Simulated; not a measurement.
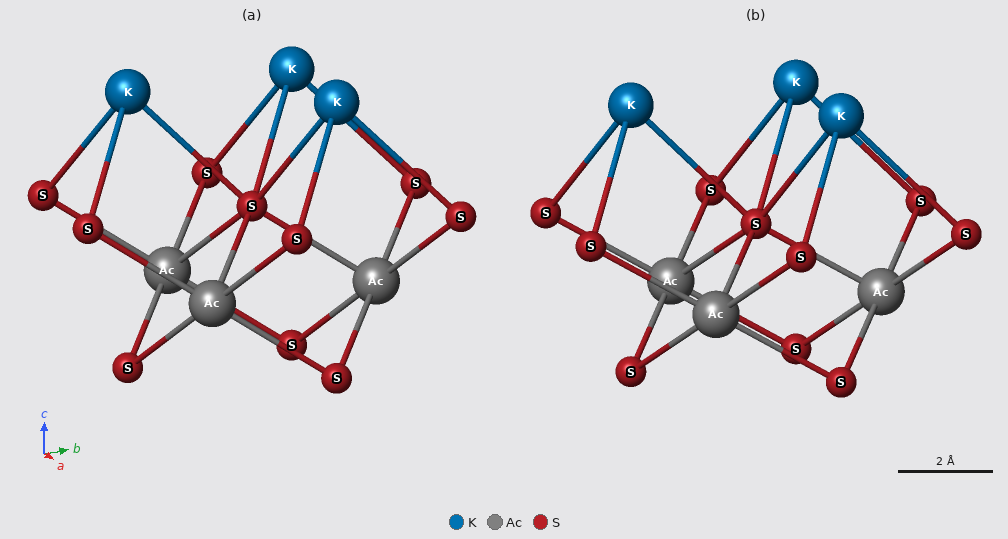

The structure of crystalline KAcS2 (built on the NaFeO2 type) (coarse preliminary run) before (left) and after (right) a relaxation, at one scale.

A ball-and-stick model of the atoms within 5.0 Å of the atom that moves most (axes of the conventional cell (3 times the calculation's cell)), seen slightly off an axis. Lengths and directions refer to the drawn axes.

Computed with DFT PBE, scalar-relativistic, plane waves, PAW.

Input file:
```yaml
crystal:
  lattice:
    - [2.3395871615, 1.3507612775, 8.4935941778]
    - [-2.3395871615, 1.3507612775, 8.4935941778]
    - [0.0, -2.701522555, 8.4935941778]
  atoms:
    - { symbol: K, position: [0.5, 0.5, 0.5] }
    - { symbol: Ac, position: [0.0, 0.0, 0.0] }
    - { symbol: S, position: [0.2667, 0.2667, 0.2667] }
    - { symbol: S, position: [0.7333, 0.7333, 0.7333] }
basis:
  ecutwfc: 600
  ecutrho_ratio: 5
kpoints:
  mp_grid: { grid: [6, 6, 6] }
hamiltonian:
  xc: pbe
scf:
  occupations: { method: gaussian, width: 0.05 }
output:
  forces: true
  stress: true
  eigenvalues: true
relax:
  f_tol: 0.04
  max_steps: 40
  cell: { stress_tol: 0.4, fix: [volume] }
```

Run as
```bash
dft run input.yaml --threads 4 --pin off --max-ram 8192MiB --backend cpu --events-out ev --progress --plain --runs-dir out
```

**What changed between the two?**

The energy falls by 17.9 meV per atom in 2 accepted moves (3 points after the start). The largest force component goes from 0.54 to 0.0043 eV/Å. Pressure: −5.51 GPa at the start and −4.65 GPa at the end. At 1 point the geometry stayed and the basis and grid were re-selected for the new cell (energy shift of less than 0.05 meV per atom at most each time). The largest moves relative to the cell, 0.12 Å, are those of S3 and S4. S4 goes along −c. Ac and K stay in place. The drawn cell changes at constant volume: a = b 4.679 → 4.711 Å (+0.7 %), c 25.481 → 25.133 Å (−1.4 %). Among the contacts that change: K1–S4 3.714 → 3.790 Å, Ac2–S3 3.191 → 3.131 Å. Bond angles that change, for instance: Ac2–S4–Ac2 94.3° → 97.6°, S3–Ac2–S4 85.7° → 82.4°, S3–Ac2–S3 94.3° → 97.6°. The space group stays R-3m (No. 166). The run took 39 s on 4 threads of Arm Neoverse N1 (shared host), peak memory 1 GiB.
